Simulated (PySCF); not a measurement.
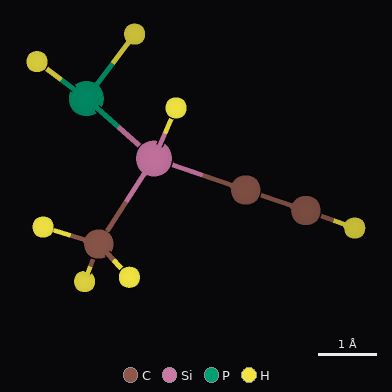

This is the input geometry for a relaxation of C₃H₇PSi. The picture is a ball-and-stick view, seen at a tilt.

The start comes from GFN2-xTB. Its atoms were then displaced at random by about 0.01 Å.

These are results of PBE0-D3(BJ)/def2-SVP geometry optimisation, gas phase in PySCF, not measurements.

```xyz
12

C     2.4275   -1.4480   -0.5688
C     1.4270   -0.8625   -0.1532
Si   -0.0803    0.0497    0.4580
C    -1.5984   -0.6643   -0.3319
P     0.1451    2.1787   -0.2417
H     3.2538   -1.9177   -0.9422
H    -0.0804   -0.1005    1.9336
H    -1.7434   -1.7070   -0.0728
H    -1.5866   -0.5900   -1.3924
H    -2.5208   -0.1321    0.0089
H    -0.8027    2.6808    0.6623
H     1.1988    2.4846    0.6312
```

Q: What does the optimiser find from here?

A: The atom that moves furthest after the best rigid fit is H12 (0.053 Å). Largest moves by element: H 0.053 Å, C 0.035 Å, P 0.030 Å, Si 0.023 Å. Near-neighbour distances that change, for instance: C1–H6 1.021 → 1.076 Å, C4–H9 1.063 → 1.100 Å, P5–H11 1.403 → 1.431 Å, C2–Si3 1.865 → 1.838 Å. Bond angles that change, for instance: Si3–C4–H9 112.9° → 110.3°, H8–C4–H10 105.9° → 108.3°. Over 7 geometry steps the energy falls by 15.3 kJ/mol. The run took 39 s on 1 thread of Arm Neoverse V1, on a shared host.

Final geometry:

```xyz
12

C     2.4007   -1.4289   -0.5801
C     1.4146   -0.8472   -0.1664
Si   -0.0697    0.0523    0.4382
C    -1.6202   -0.6729   -0.3243
P     0.1629    2.2030   -0.2421
H     3.2723   -1.9444   -0.9442
H    -0.1074   -0.0696    1.9274
H    -1.7264   -1.7324   -0.0458
H    -1.5744   -0.6045   -1.4217
H    -2.5148   -0.1324    0.0218
H    -0.8347    2.6821    0.6653
H     1.2367    2.4667    0.6629
```

The end point in the same view:

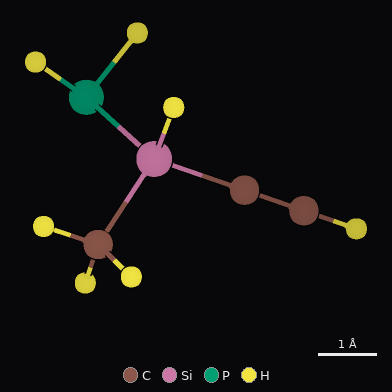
